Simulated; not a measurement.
**CBr2Cl2 (dibromodichloromethane) at MP2/def2-mTZVPP (accuracy low)**

Aim: the energy difference between two shapes of CBr2Cl2 (dibromodichloromethane) at MP2/def2-mTZVPP (accuracy low), from 2 runs. 

Program for the calculation: unnamed code.

### Step 1. The system as given

The species is CBr2Cl2 (5 atoms), typed as a singlet with charge 0. As SMILES, `ClC(Cl)(Br)Br`. Geometry: relaxed at PBE0-D4/def2-TZVP.

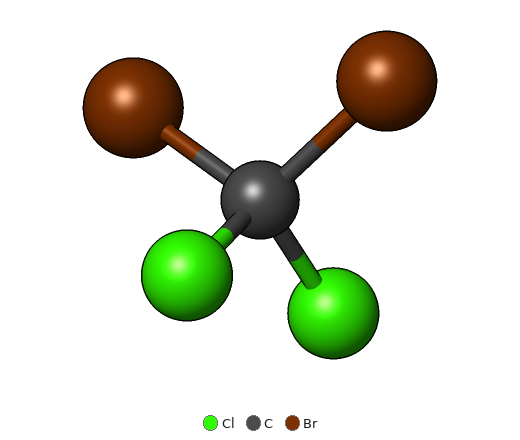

The structure, seen from a chosen angle (chlorine green, carbon dark grey, bromine brown).

### Step 2. The energy at MP2/def2-mTZVPP (accuracy low)

job.yaml

```yaml
crystal:
  periodic: [false, false, false]
  atoms:
    - {symbol: Cl, position_ang: [0.575900, -0.931900, 1.411700]}
    - {symbol: C, position_ang: [-0.009600, -0.014800, 0.034300]}
    - {symbol: Cl, position_ang: [-1.436900, 0.900100, 0.488900]}
    - {symbol: Br, position_ang: [-0.454900, -1.231600, -1.410000]}
    - {symbol: Br, position_ang: [1.375400, 1.204500, -0.566200]}
basis:
  gaussian: {orbitals: def2-mTZVPP}
accuracy: low
correlation: {method: mp2}
hamiltonian: {pseudopotentials: {relativity: none}}
```

Started as:

```
$ dft run job.yaml --threads 1 --pin off --max-ram 2610MiB --events-out events.jsonl --progress --plain --runs-dir runs
```

What it wrote:

```text
Warning: RAYON_NUM_THREADS=1 ignored (pool sized by the plan → 1); use --threads N
Functional definition: HF
  name "HF"
  exchange = exact_x
  correlation = 0
1293 factors; integrals over basis functions are off by at most 8.2e-4 eV
mean field evaluation 1: about -166031.2045 eV, gradient 3.4e1 eV
mean field evaluation 2: about -166031.2080 eV, gradient 3.4e1 eV
mean field evaluation 4: about -166034.7213 eV, gradient 3.3e0 eV
mean field evaluation 8: about -166034.7946 eV, gradient 2.4e-4 eV
mean field -166034.79461905 eV, -6101.6661598241 hartree, gradient 1.6e-6 eV, S^2 0.000000; 0 other end points of the search recorded, 0 dependent functions left out
29 core orbitals not correlated: weight in the atoms' cores, before any rotation towards them, 1.000 or more for the frozen orbitals, at most 0.000 for the correlated occupied ones
reference -166034.79461905 eV, -6101.6661598241 hartree; 26, 26 occupied and 90, 90 virtual orbitals, 1293 factors
second order -24.82226481 eV of doubles, -0.00000000 eV of singles
Total energy: -166059.61688386 eV, -6102.5783612309 hartree
```

Wall time 11 s (1 thread of Arm Neoverse V1, shared host); peak memory 0.38 GiB.

### Step 3. The distorted shape, same level

job.yaml

```yaml
crystal:
  periodic: [false, false, false]
  atoms:
    - {symbol: Cl, position_ang: [0.685498, -1.040616, 1.442264]}
    - {symbol: C, position_ang: [0.118132, -0.189464, 0.190698]}
    - {symbol: Cl, position_ang: [-1.483467, 0.861768, 0.576769]}
    - {symbol: Br, position_ang: [-0.347791, -1.235537, -1.430712]}
    - {symbol: Br, position_ang: [1.346988, 1.156453, -0.570251]}
basis:
  gaussian: {orbitals: def2-mTZVPP}
accuracy: low
correlation: {method: mp2}
hamiltonian: {pseudopotentials: {relativity: none}}
```

Started as:

```
$ dft run job.yaml --threads 1 --pin off --max-ram 2610MiB --events-out events.jsonl --progress --plain --runs-dir runs
```

What it wrote:

```text
Warning: RAYON_NUM_THREADS=1 ignored (pool sized by the plan → 1); use --threads N
[... 4 set-up lines as earlier in the session ...]
1295 factors; integrals over basis functions are off by at most 6.0e-4 eV
mean field evaluation 1: about -166030.0857 eV, gradient 3.6e1 eV
mean field evaluation 2: about -166030.0893 eV, gradient 3.6e1 eV
mean field evaluation 4: about -166034.0139 eV, gradient 3.6e0 eV
mean field evaluation 8: about -166034.0970 eV, gradient 7.9e-2 eV
mean field -166034.09704760 eV, -6101.6405245462 hartree, gradient 2.4e-6 eV, S^2 0.000000; 0 other end points of the search recorded, 0 dependent functions left out
29 core orbitals not correlated: weight in the atoms' cores, before any rotation towards them, 1.000 or more for the frozen orbitals, at most 0.000 for the correlated occupied ones
reference -166034.09704760 eV, -6101.6405245462 hartree; 26, 26 occupied and 90, 90 virtual orbitals, 1295 factors
second order -24.95401775 eV of doubles, -0.00000000 eV of singles
Total energy: -166059.05106535 eV, -6102.5575677841 hartree
```

Wall time 12 s (1 thread of Arm Neoverse V1, shared host); peak memory 0.39 GiB.

### Step 4. What came out

Level: MP2/def2-mTZVPP (accuracy low), 29 core orbitals frozen.

| quantity | value |
| --- | --- |
| first shape: total energy | -6102.57836 Eh |
| first shape: correlation energy (29 core orbitals frozen) | -912.2 mEh |
| distorted shape: total energy | -6102.55757 Eh |
| distorted shape: correlation energy (29 core orbitals frozen) | -917.0 mEh |
| energy change with the atoms displaced | 0.566 eV |

What this shows: With the atoms displaced the energy rises by 0.57 eV (54.6 kJ/mol). The first shape isn't relaxed at this level, so the change isn't measured from a minimum. The accuracy setting (first shape) is loose, so the last digits carry no meaning. The accuracy setting (distorted shape) is loose, so the last digits carry no meaning.
